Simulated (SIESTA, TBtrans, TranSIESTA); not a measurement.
# Transport through 7 atomic layers of CdS(001), S-terminated, between Al(100) leads (relaxed at zero bias, lead layers held), part 2 of 4

Aim: how much does the transmission of 7 atomic layers of CdS(001), S-terminated, between Al(100) leads (relaxed at zero bias, lead layers held) hang on the level of theory, and what does each level cost? The current runs along the third cell vector; the first and last atoms are layers of the leads.

SIESTA 5.4.2, TranSIESTA 5.4.2 and TBtrans 5.4.2; PBE, numerical atomic orbitals (DZP), PseudoDojo norm-conserving files converted to PSML; other levels are named step by step (the session's first sound run).

So far. Step 2 (Relaxing the channel): The path lists 11 of the run's 12 geometries; the energy of the last one is missing from the table. From the first geometry to the last the energy changes by -2.42 eV. Step 3 (The electrode): SIESTA lists orbital radii in bohr. The longest on the lead's atoms, 7.97 bohr, is 4.22 Å, so two such orbitals overlap up to 8.43 Å; the nearest atoms of layers two apart are 10.30 Å apart.

**4. Self-consistent junction, 0 V**

This step: PBE, numerical atomic orbitals (DZP), PseudoDojo norm-conserving files converted to PSML; open system by non-equilibrium Green functions (TranSIESTA 5.4.2).

System of this step: 7 atomic layers of CdS(001), S-terminated, between Al(100) leads as built, then relaxed. The cell holds 33 atoms: 26 Al, 4 S and 3 Cd. Cell: a = 4.040 Å, b = 4.040 Å, c = 35.818 Å, α = 90.0°, β = 90.0°, γ = 90.0°. Regions: left electrode layer, 8 atoms (8 Al); scattering region, 17 atoms (10 Al, 4 S and 3 Cd); right electrode layer, 8 atoms (8 Al). The structure's axis is c.

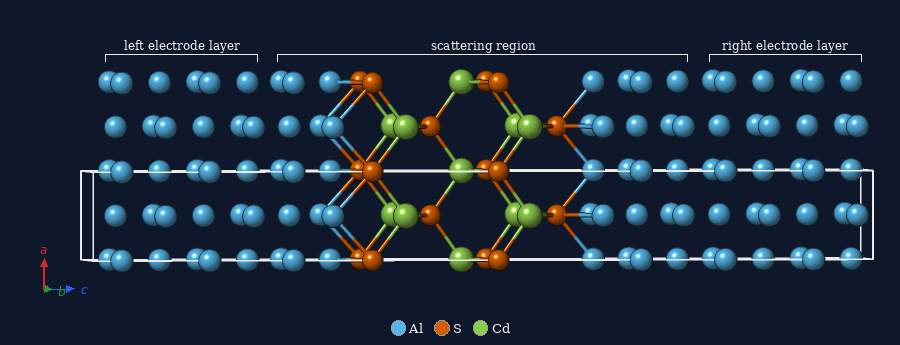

The cell of this step (aluminium blue, sulfur orange, cadmium green). 2×1×1 cells are drawn. Some periodic images of atoms are drawn too.

Now the junction itself. A periodic cycle gives a start, then the density is found from Green functions with open boundaries, summed on a complex contour that starts below the deepest valence shell.

File DEV.fdf:

```
SystemLabel DEV
NumberOfAtoms 33
NumberOfSpecies 3
%block ChemicalSpeciesLabel
  1 13 Al
  2 16 S
  3 48 Cd
%endblock ChemicalSpeciesLabel
LatticeConstant 1.0 Ang
%block LatticeVectors
  4.040000 0.000000 0.000000
  0.000000 4.040000 0.000000
  0.000000 0.000000 35.818251
%endblock LatticeVectors
AtomicCoordinatesFormat Ang
%block AtomicCoordinatesAndAtomicSpecies
  0.000000 0.000000 1.010000 1
  2.020000 2.020000 1.010000 1
  2.020000 0.000000 3.030000 1
  0.000000 2.020000 3.030000 1
  0.000000 0.000000 5.050000 1
  2.020000 2.020000 5.050000 1
  2.020000 0.000000 7.070000 1
  0.000000 2.020000 7.070000 1
  -0.000000 0.000000 8.902680 1
  2.020000 2.020000 8.990512 1
  2.020000 0.000000 10.715690 1
  0.000000 2.020000 10.870223 1
  -0.000000 -0.000000 12.531113 2
  2.020000 -0.000000 14.057623 3
  2.020000 2.020000 15.478435 2
  0.000001 2.020000 16.900902 3
  0.000000 -0.000000 18.323059 2
  2.020000 0.000001 19.750708 3
  2.020000 2.020000 21.288228 2
  2.020000 -0.000000 23.131112 1
  -0.000000 2.020000 22.957394 1
  -0.000000 0.000000 24.873840 1
  2.020000 2.020000 24.961454 1
  2.020000 0.000000 26.823425 1
  -0.000000 2.020000 26.824252 1
  0.000000 0.000000 28.748251 1
  2.020000 2.020000 28.748251 1
  2.020000 0.000000 30.768251 1
  0.000000 2.020000 30.768251 1
  0.000000 0.000000 32.788251 1
  2.020000 2.020000 32.788251 1
  2.020000 0.000000 34.808251 1
  0.000000 2.020000 34.808251 1
%endblock AtomicCoordinatesAndAtomicSpecies
XC.Functional GGA
XC.Authors PBE
PAO.BasisSize DZP
PAO.EnergyShift 0.01 Ry
PAO.SplitNorm 0.15
Mesh.Cutoff 250 Ry
ElectronicTemperature 300 K
Spin non-polarized
MaxSCFIterations 200
SCF.MustConverge true
SCF.DM.Tolerance 0.002
SCF.H.Tolerance 0.03 eV
TS.SCF.DM.Tolerance 0.0001
TS.SCF.H.Tolerance 2.205e-04 Ry
SCF.Mixer.Method Pulay
SCF.Mixer.Weight 0.05
SCF.Mixer.History 10
WriteMullikenPop 1
%block kgrid.MonkhorstPack
  6 0 0 0.0
  0 6 0 0.0
  0 0 2 0.0
%endblock kgrid.MonkhorstPack
%block TS.Elecs
  Left
  Right
%endblock TS.Elecs
%block TS.Elec.Left
  HS ELEC.TSHS
  DM-init bulk
  chemical-potential Left
  semi-inf-direction -A3
  electrode-position 1
  bulk true
  Eta 0.0001 eV
  Out-of-core true
  tbt.Out-of-core false
%endblock TS.Elec.Left
%block TS.Elec.Right
  HS ELEC.TSHS
  DM-init bulk
  chemical-potential Right
  semi-inf-direction +A3
  electrode-position end -1
  bulk true
  Eta 0.0001 eV
  Out-of-core true
  tbt.Out-of-core false
%endblock TS.Elec.Right
%block TS.ChemPots
  Left
  Right
%endblock TS.ChemPots
%block TS.ChemPot.Left
  mu V/2
  contour.eq
    begin
      C-Left
      T-Left
    end
%endblock TS.ChemPot.Left
%block TS.Contour.C-Left
  part circle
  from -130.0 eV + V/2 to -10 kT + V/2
  points 40
  method g-legendre
%endblock TS.Contour.C-Left
%block TS.Contour.T-Left
  part tail
  from prev to inf
  points 10
  method g-fermi
%endblock TS.Contour.T-Left
%block TS.ChemPot.Right
  mu -V/2
  contour.eq
    begin
      C-Right
      T-Right
    end
%endblock TS.ChemPot.Right
%block TS.Contour.C-Right
  part circle
  from -130.0 eV - V/2 to -10 kT - V/2
  points 40
  method g-legendre
%endblock TS.Contour.C-Right
%block TS.Contour.T-Right
  part tail
  from prev to inf
  points 10
  method g-fermi
%endblock TS.Contour.T-Right
TS.Elecs.Neglect.Principal true
TS.Contours.Eq.Pole 2.5 eV
%block TS.Contours.nEq
  neq
%endblock TS.Contours.nEq
%block TS.Contour.nEq.neq
  part line
  from -|V|/2 - 5 kT to |V|/2 + 5 kT
  delta 0.02 eV
  method mid-rule
%endblock TS.Contour.nEq.neq
Diag.ParallelOverK true
SaveElectrostaticPotential true
DM.UseSaveDM true
SolutionMethod transiesta
TS.Voltage 0 eV
TS.SCF.dQ.Converge false
TS.Contours.nEq.Eta 0.005 eV
```

Run with:

```console
OMP_NUM_THREADS=1 mpirun -n 4 siesta DEV.fdf > dzp.scf0.out
```

Log:

```text
[set-up: chosen lines alone; mixer, timer, moment and ruler lines and repeats of a warning are left out throughout]
                           *  WELCOME TO SIESTA  *
reinit: Reading from file DEV.fdf
reinit: System Label: DEV
Semicore shell(s) with  8 electrons included in the valence for Cd
# WARNING: This information might be incomplete!
siesta: System type = bulk
initatomlists: Number of atoms, orbitals, and projectors:     33   447   594
redata: Spin configuration                          = none
redata: Mesh Cutoff                                 =   250.0000 Ry
redata: Max. number of SCF Iter                     =      200
Total number of electrons:   162.000000
siesta: k-grid: Number of k-points = 46
Electrode: Left has very few k-points in the semi-infinite direction, at least 20 is recommended.
ts: Voltage                                         =    0.0000 Volts
ts: Electronic temperature                          =  300.000000 K
ts: Solution method                                 =    BTD
ts:           >> Electrodes <<
ts: >> Left
ts:   Semi-infinite direction for electrode         = negative wrt. E3
ts:   Chemical shift                                =    0.000000 eV
ts:   Electronic temperature                        =  300.000000 K
ts:   Bulk H, S in electrode region                 =    T
ts: >> Right
ts:   Semi-infinite direction for electrode         = positive wrt. E3
ts:   Chemical shift                                =    0.000000 eV
ts:   Electronic temperature                        =  300.000000 K
ts:   Bulk H, S in electrode region                 =    T
ts:            >> Residual contour <<
ts:    Number of poles                              =   16
ts:          >> Equilibrium contour <<
 Left principal cell is perfect!
 Right principal cell is perfect!
Attempting to read DM, EDM from TSDE file... Failed...
Attempting to read DM from file... Failed...
transiesta: Initialization run using siesta
InitMesh: MESH = 40 x 40 x 360 = 576000
InitMesh: Mesh cutoff (required, used) =   250.000   270.931 Ry
[...]
iscf     Eharris(eV)        E_KS(eV)     FreeEng(eV)     dDmax    Ef(eV) dHmax(eV)
   scf:    1   -16602.293404   -16995.708030   -16995.739262  1.798906 -4.352805155.280440
   scf:    2   -11466.615924   -15512.520288   -15512.545138  0.799564 -6.839912472.426761
   scf:    3   -17205.447136   -17139.795437   -17139.816814  0.705643 -4.565276  8.931543
   scf:    4   -17141.241392   -17142.150415   -17142.173450  0.049102 -4.569973 24.115789
   scf:    5   -17148.735690   -17145.888908   -17145.912009  0.092686 -4.675028 14.251541
   scf:    6   -17146.717084   -17146.415495   -17146.438477  0.015040 -4.682158 12.017824
   scf:    7   -17148.178253   -17148.015444   -17148.036871  0.106437 -4.747715  8.234370
   scf:    8   -17148.978977   -17148.604764   -17148.625763  0.081393 -4.753122  6.048979
   scf:    9   -17147.978167   -17148.703159   -17148.725222  0.025780 -4.728598  5.934801
   scf:   10   -17148.903151   -17148.918160   -17148.939495  0.018654 -4.791003  0.529848
   scf:   11   -17148.843714   -17148.898678   -17148.920167  0.004026 -4.784734  2.216272
   scf:   12   -17148.939179   -17148.922242   -17148.943340  0.008587 -4.810217  1.152714
[... 141 further cycles ...]
ts-scf:  138   -17667.256582   -17667.209423   -17667.209423  0.003202 -4.868266  0.052356
ts-q:         D        E1        C1        E2        C2         dQ
ts-q:   112.305    21.608     1.912    21.608     2.155 -0.203E-01
ts-scf:  139   -17667.078025   -17667.146693   -17667.146693  0.003060 -4.868266  0.067232
ts-q:   112.305    21.608     1.914    21.608     2.157 -0.172E-01
ts-scf:  140   -17667.215200   -17667.179620   -17667.179620  0.001987 -4.868266  0.077139
ts-q:   112.305    21.608     1.914    21.608     2.159 -0.150E-01
ts-scf:  141   -17667.223329   -17667.200553   -17667.200553  0.001220 -4.868266  0.012240
ts-q:   112.304    21.608     1.913    21.608     2.160 -0.152E-01
ts-scf:  142   -17667.194825   -17667.197763   -17667.197763  0.000665 -4.868266  0.027331
ts-q:   112.303    21.608     1.913    21.608     2.160 -0.161E-01
ts-scf:  143   -17667.178823   -17667.188730   -17667.188730  0.000933 -4.868266  0.002822
ts-q:   112.303    21.608     1.913    21.608     2.160 -0.159E-01
ts-scf:  144   -17667.193991   -17667.191249   -17667.191249  0.000211 -4.868266  0.002201
ts-q:   112.303    21.608     1.913    21.608     2.160 -0.157E-01
ts-scf:  145   -17667.194339   -17667.192710   -17667.192710  0.000249 -4.868266  0.010392
ts-q:   112.303    21.608     1.913    21.608     2.160 -0.158E-01
ts-scf:  146   -17667.191317   -17667.192057   -17667.192057  0.000155 -4.868266  0.004798
ts-q:   112.303    21.608     1.913    21.608     2.161 -0.159E-01
ts-scf:  147   -17667.190212   -17667.191178   -17667.191178  0.000311 -4.868266  0.003578
ts-q:   112.302    21.608     1.913    21.608     2.161 -0.159E-01
ts-scf:  148   -17667.190354   -17667.190781   -17667.190781  0.000204 -4.868266  0.002108
ts-q:   112.302    21.608     1.913    21.608     2.161 -0.160E-01
ts-scf:  149   -17667.189590   -17667.190204   -17667.190204  0.000092 -4.868266  0.001951
SCF Convergence by DM+H criterion
max |DM_out - DM_in|         :     0.0000922632
max |H_out - H_in|      (eV) :     0.0019514453
     Q(TS) - Q(dev)          :    -0.0159647205
SCF cycle converged after 149 iterations
[...]
siesta: E_KS(eV) =           -17151.7369
[...]
Max    0.908773    constrained
[...]
Max    0.908773    constrained
[...]
transiesta: Charge distribution, target =    162.00000
Total charge                  [Q]  :    161.98404
Device                        [D]  :    112.30214
Left                          [E1] :    21.60762
Left                 / device [C1] :     1.91282
Right                         [E2] :    21.60762
Right                / device [C2] :     2.16145
Other                         [O]  :      2.39238
Excess charge                [dQ]  : -1.59647E-02
[...]
siesta: Final energy (eV):
siesta:  Band Struct. =   -3423.245935
siesta:       Kinetic =    6066.476981
siesta:       Hartree =   32655.754605
siesta:         Edftu =       0.000000
siesta:       Eso     =       0.000000
siesta:    Ext. field =       0.000000
siesta:         Exch. =   -2846.880870
siesta:         Corr. =    -250.570659
siesta:     Bulk bias =       0.000000
siesta:   Exch.-corr. =   -3097.451529
siesta:  Ion-electron =  -71971.287033
siesta:       Ion-ion =   19194.770065
siesta:       Ekinion =       0.000000
siesta: D3 dispersion =       0.000000
siesta:         Total =  -17151.736912
ts:         E-dN  =       0.000000
ts:     Band Stru =   -2999.885155
ts:       Kinetic =    5711.495936
ts:      Ion-elec =  -72131.759281
ts:         Total =  -17667.190204
siesta:         Fermi =      -4.868266
[...]
WARNING: BASIS_ENTHALPY and BASIS_HARRIS_ENTHALPY files are deprecated. They will be removed in future releases.
[...]
Job completed
Job completed
```

Elapsed: 21 min, on 4 MPI ranks of Arm Neoverse V2, shared host; peak memory 1.6 GiB.

This step gave:

```yaml
orbitals: 447
excess_charge_of_the_open_region: -0.016 e
```

The open region is not held to a fixed charge; it ends 0.016 electron under neutrality, which is small.

**5. Transmission at zero bias**

This step: PBE, numerical atomic orbitals (DZP), PseudoDojo norm-conserving files converted to PSML; open system by non-equilibrium Green functions (TBtrans 5.4.2).

With the Hamiltonian fixed, the transmission follows on an energy grid along the real axis; no further self-consistency is needed.

File TBT.fdf:

```
TS.Voltage 0 eV
%block TBT.k
  12 0 0 0.0
  0 12 0 0.0
  0 0 1 0.0
%endblock TBT.k
%block TBT.Contour.line
  from -0.62 eV to 0.62 eV
  delta 0.04 eV
  method mid-rule
%endblock TBT.Contour.line
TBT.T.Bulk true
TBT.DOS.Gf true
TBT.T.Eig 0
TBT.Elecs.Eta 0.0001 eV
%include DEV.fdf
```

Run with:

```console
OMP_NUM_THREADS=1 mpirun -n 4 tbtrans TBT.fdf > dzp.tbt0.out
```

Log:

```text
[set-up: chosen lines alone; mixer, timer, moment and ruler lines and repeats of a warning are left out throughout]
                           *  WELCOME TO TBtrans  *
reinit: Reading from file TBT.fdf
reinit: System Label: DEV
tbt: Number of transport k-points = 74
tbt: Electronic temperature (reference)             =  300.0000 K
tbt: No applied bias
tbt:           >> Electrodes <<
tbt: >> Left
tbt:   Chemical shift                               =    0.000000 eV
tbt:   Electronic temperature                       =  300.000000 K
tbt:   Electrode self-energy imaginary Eta          =  0.1000E-03 eV
tbt: >> Right
tbt:   Chemical shift                               =    0.000000 eV
tbt:   Electronic temperature                       =  300.000000 K
tbt:   Electrode self-energy imaginary Eta          =  0.1000E-03 eV
ts:              >> TBtrans contour <<
 Left principal cell is perfect!
 Right principal cell is perfect!
Region (17): [A]-device
  [ 9 -- 25 ]
  [ 1 -- 8 ]
  [ 9 -- 14 ]
  [ 26 -- 33 ]
  [ 19 -- 25 ]
Region (4): [TRI] device region
tbt: [memory] sum of electrode and sparse: 21.567 MB
tbt: Estimated file size of DEV.TBT.nc: 3.946 MB
[...]
Currents (ensure entire Fermi function window):
Left -> Right, V [V] / I [A]:  0.00000     V /  0.00000     A
Left -> Right, V [V] / P [W]:  0.00000     V /  0.00000     W
```

It took 71 s on 4 MPI ranks; peak memory 0.25 GiB.

This step gave:

```
transmission at the Fermi level : 0.04511
open channels of the lead       : 3.173
conductance                     : 0.03873 G₀
conductance per area            : 1.84e13 S/m²
```

One spin. Table of transmission by energy, zero at the Fermi level:

| energy (eV) | transmission |
| --- | --- |
| -0.600 | 0.0259 |
| -0.520 | 0.0184 |
| -0.440 | 0.0355 |
| -0.400 | 0.0332 |
| -0.320 | 0.0300 |
| -0.240 | 0.0238 |
| -0.160 | 0.0192 |
| -0.120 | 0.0263 |
| -0.040 | 0.0375 |
| 0.000 | 0.0451 |
| 0.040 | 0.0422 |
| 0.120 | 0.0245 |
| 0.160 | 0.0418 |
| 0.240 | 0.0265 |
| 0.280 | 0.0501 |
| 0.320 | 0.0436 |
| 0.400 | 0.0341 |
| 0.440 | 0.0375 |
| 0.520 | 0.0521 |
| 0.600 | 0.0641 |

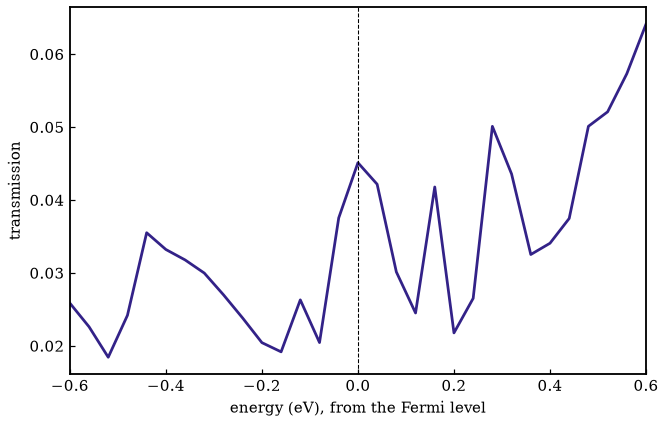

Transmission, plotted against energy.

At the mean Fermi level; k in fractions of b1, b2. Transmission by k, the first 40 of 74 rows:

| k1 | k2 | weight | t |
| --- | --- | --- | --- |
| -0.4167 | 0 | 0.01389 | 0.002275 |
| -0.3333 | 0 | 0.01389 | 0.02176 |
| -0.25 | 0 | 0.01389 | 0.02217 |
| -0.1667 | 0 | 0.01389 | 0.06234 |
| -0.08333 | 0 | 0.01389 | 0.1496 |
| 0 | 0 | 0.006944 | 0.4579 |
| 0.5 | 0 | 0.006944 | 5.90e-7 |
| -0.4167 | 0.08333 | 0.01389 | 0.1278 |
| -0.3333 | 0.08333 | 0.01389 | 0.03372 |
| -0.25 | 0.08333 | 0.01389 | 0.0132 |
| -0.1667 | 0.08333 | 0.01389 | 0.5155 |
| -0.08333 | 0.08333 | 0.01389 | 0.1324 |
| 0 | 0.08333 | 0.01389 | 0.1443 |
| 0.08333 | 0.08333 | 0.01389 | 0.1324 |
| 0.1667 | 0.08333 | 0.01389 | 0.5155 |
| 0.25 | 0.08333 | 0.01389 | 0.0132 |
| 0.3333 | 0.08333 | 0.01389 | 0.03372 |
| 0.4167 | 0.08333 | 0.01389 | 0.1278 |
| 0.5 | 0.08333 | 0.01389 | 5.07e-4 |
| -0.4167 | 0.1667 | 0.01389 | 0.001695 |
| -0.3333 | 0.1667 | 0.01389 | 0.005279 |
| -0.25 | 0.1667 | 0.01389 | 0.00643 |
| -0.1667 | 0.1667 | 0.01389 | 0.00551 |
| -0.08333 | 0.1667 | 0.01389 | 0.2854 |
| 0 | 0.1667 | 0.01389 | 0.06126 |
| 0.08333 | 0.1667 | 0.01389 | 0.2854 |
| 0.1667 | 0.1667 | 0.01389 | 0.00551 |
| 0.25 | 0.1667 | 0.01389 | 0.00643 |
| 0.3333 | 0.1667 | 0.01389 | 0.005279 |
| 0.4167 | 0.1667 | 0.01389 | 0.001695 |
| 0.5 | 0.1667 | 0.01389 | 0.001981 |
| -0.4167 | 0.25 | 0.01389 | 0.003437 |
| -0.3333 | 0.25 | 0.01389 | 0.002958 |
| -0.25 | 0.25 | 0.01389 | 0.005283 |
| -0.1667 | 0.25 | 0.01389 | 0.006339 |
| -0.08333 | 0.25 | 0.01389 | 0.00344 |
| 0 | 0.25 | 0.01389 | 0.02352 |
| 0.08333 | 0.25 | 0.01389 | 0.00344 |
| 0.1667 | 0.25 | 0.01389 | 0.006339 |
| 0.25 | 0.25 | 0.01389 | 0.005283 |

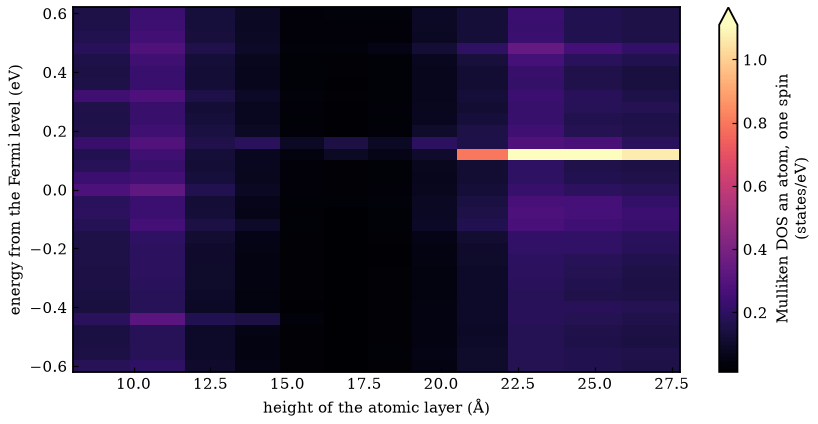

Mulliken DOS an atom, one spin over height of the atomic layer and energy from the Fermi level.

One spin. Table of open channels of the lead by energy, zero at the Fermi level:

| energy (eV) | open channels of the lead |
| --- | --- |
| -0.600 | 3.06 |
| -0.520 | 3.01 |
| -0.440 | 3.01 |
| -0.400 | 3.06 |
| -0.320 | 3.14 |
| -0.240 | 3.20 |
| -0.160 | 3.26 |
| -0.120 | 3.26 |
| -0.040 | 3.31 |
| 0.000 | 3.17 |
| 0.040 | 3.23 |
| 0.120 | 3.17 |
| 0.160 | 3.13 |
| 0.240 | 3.13 |
| 0.320 | 3.35 |
| 0.400 | 3.35 |
| 0.440 | 3.30 |
| 0.520 | 3.55 |
| 0.600 | 3.66 |

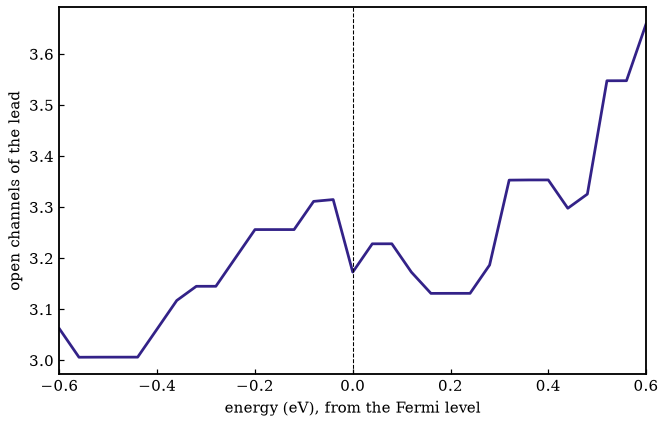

Open channels of the lead against energy.

One spin; device region. Density of states, device against energy, zero at the Fermi level; read off at these points:

| energy (eV) | density of states, device (states/eV) |
| --- | --- |
| -0.600 | 2.10 |
| -0.480 | 1.96 |
| -0.320 | 2.02 |
| -0.200 | 2.25 |
| -0.080 | 2.86 |
| 0.000 | 2.92 |
| 0.080 | 2.30 |
| 0.120 | 9.65 |
| 0.200 | 2.51 |
| 0.320 | 2.71 |
| 0.480 | 3.25 |
| 0.600 | 2.40 |

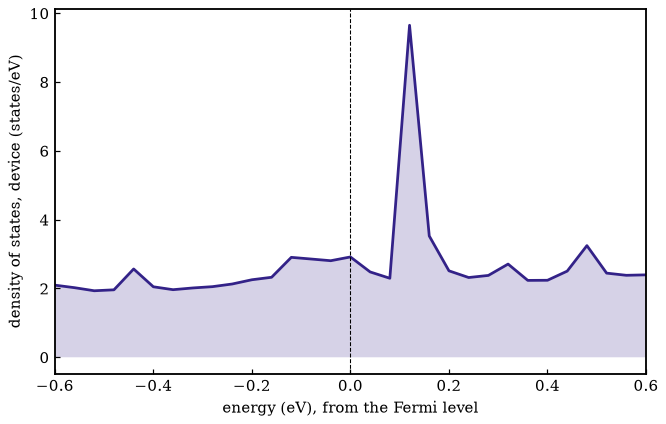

Density of states, device, plotted against energy.

The conductance is 0.0387 G0. That is a thermal mean; T at the Fermi level itself gives 0.0451 G0, and T(E) is not smooth near it. By hand: With G0 = 2e²/h = 77.48 µS, G = 0.0387 × 77.48 µS = 3.00 µS, a resistance of 333 kΩ a cell. Per area that is a resistance of 0.0544 Ω µm². The largest transmission lies at k = (-0.17, 0.08), 0.52.

**6. The junction at zero bias, case periodic cell**

This step: PBE, numerical atomic orbitals (DZP), PseudoDojo norm-conserving files converted to PSML; periodic run of the junction (SIESTA 5.4.2).

Changed here: periodic cell. A periodic run needs no contour and no self-energies in its cycle; at zero bias it agrees with the open one where the leads screen well.

DEV.fdf: that of step 4 with these lines changed.

```diff
@@ -60,6 +60,4 @@
 SCF.MustConverge true
-SCF.DM.Tolerance 0.002
-SCF.H.Tolerance 0.03 eV
-TS.SCF.DM.Tolerance 0.0001
-TS.SCF.H.Tolerance 2.205e-04 Ry
+SCF.DM.Tolerance 0.0001
+SCF.H.Tolerance 0.001 eV
 SCF.Mixer.Method Pulay
@@ -157,5 +155,3 @@
 DM.UseSaveDM true
-SolutionMethod transiesta
-TS.Voltage 0 eV
-TS.SCF.dQ.Converge false
-TS.Contours.nEq.Eta 0.005 eV
+SolutionMethod diagon
+TS.HS.Save true
```

Run with:

```console
OMP_NUM_THREADS=1 mpirun -n 4 siesta DEV.fdf > periodic.scf0.out
```

Log:

```text
[...]
initatomlists: Number of atoms, orbitals, and projectors:     33   447   594
siesta: k-grid: Number of k-points = 46
Attempting to read DM from file... Failed...
InitMesh: MESH = 40 x 40 x 360 = 576000
[...]
iscf     Eharris(eV)        E_KS(eV)     FreeEng(eV)     dDmax    Ef(eV) dHmax(eV)
[...]
scf:   19   -17148.933462   -17148.933450   -17148.953929  0.000142 -3.935902  0.003721
   scf:   20   -17148.933473   -17148.933462   -17148.953934  0.000182 -3.936144  0.001851
   scf:   21   -17148.933470   -17148.933466   -17148.953935  0.000110 -3.936250  0.001263
   scf:   22   -17148.933468   -17148.933467   -17148.953935  0.000059 -3.936293  0.000556
[...]
SCF Convergence by DM+H criterion
max |DM_out - DM_in|         :     0.0000587821
max |H_out - H_in|      (eV) :     0.0005562365
SCF cycle converged after 22 iterations
siesta:         Total =  -17148.933467
siesta:         Fermi =      -3.936293
Job completed
```

Run time: 2.5 min. Hardware: 4 MPI ranks; peak memory 1.6 GiB.

Counted from each run's Fermi level, the end layer's on-site energies lie 0.089 eV from those of the bulk electrode, a step that scatters a little.

[end of part 2 of 4]

[Logs are printed without paths, hosts, clocks, repeated set-up lines and the standing remarks that a program may print on its own settings, such as how far it seeks lower states.]

[Hosts, paths, dates, database ids (printed as entryN), source tags and the programs' standing remarks are cut or masked in the printed files.]

[The hand estimate by Mott's formula is printed only where it lies within 25 % of the full integral.]
